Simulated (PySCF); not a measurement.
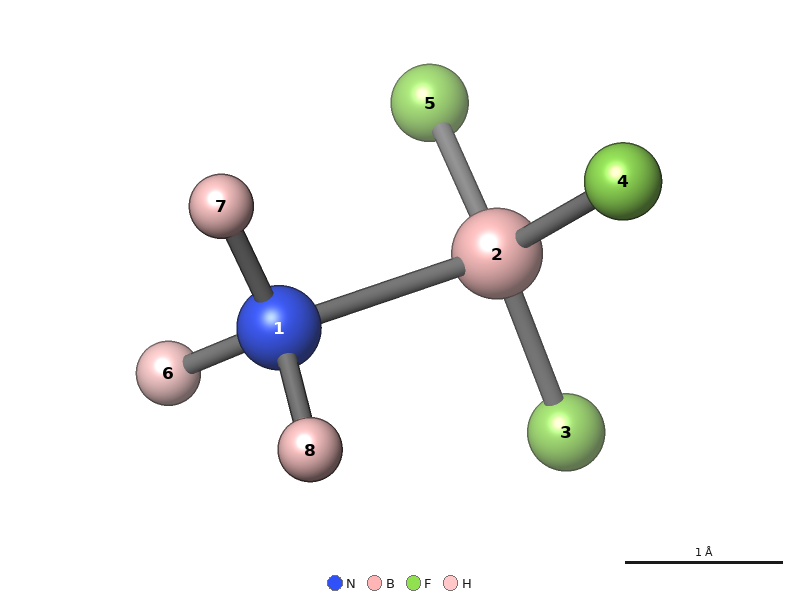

Orthographic view. Depth is shown by fading: the farther an atom, the more it takes the colour of the background. Computed geometry: PBE0-D3(BJ)/def2-SVP optimisation. No frequency run is at hand to confirm it as a minimum.

Write a MOL file (V2000) with the atoms in numerical order, bonds sorted by atom number with the orders drawn, and coordinates in the frame of the picture: x right, y up, z towards the viewer, origin at the mean position.

```
BF3H3N
                    3D

  8  7  0  0  0  0  0  0  0  0999 V2000
   -0.6900   -0.2400    0.3900 N   0  0  0  0  0  0  0  0  0  0  0  0
    0.7100    0.2400   -0.4000 B   0  0  0  0  0  0  0  0  0  0  0  0
    1.1500   -0.9100   -1.0100 F   0  0  0  0  0  0  0  0  0  0  0  0
    1.5100    0.7000    0.6000 F   0  0  0  0  0  0  0  0  0  0  0  0
    0.2700    1.2000   -1.2700 F   0  0  0  0  0  0  0  0  0  0  0  0
   -1.4000   -0.5300   -0.2800 H   0  0  0  0  0  0  0  0  0  0  0  0
   -1.0600    0.5400    0.9400 H   0  0  0  0  0  0  0  0  0  0  0  0
   -0.4900   -1.0200    1.0200 H   0  0  0  0  0  0  0  0  0  0  0  0
  1  2  1  0
  1  6  1  0
  1  7  1  0
  1  8  1  0
  2  3  1  0
  2  4  1  0
  2  5  1  0
M  CHG  2   1   1   2  -1
M  END
```

Run time: the PBE0-D3(BJ)/def2-SVP geometry optimisation behind this (8 atoms in its input) took 18 s of wall time on one thread of Arm Neoverse V1, with a peak memory of 0.35 GiB. The host was shared with other jobs, which can slow a run.
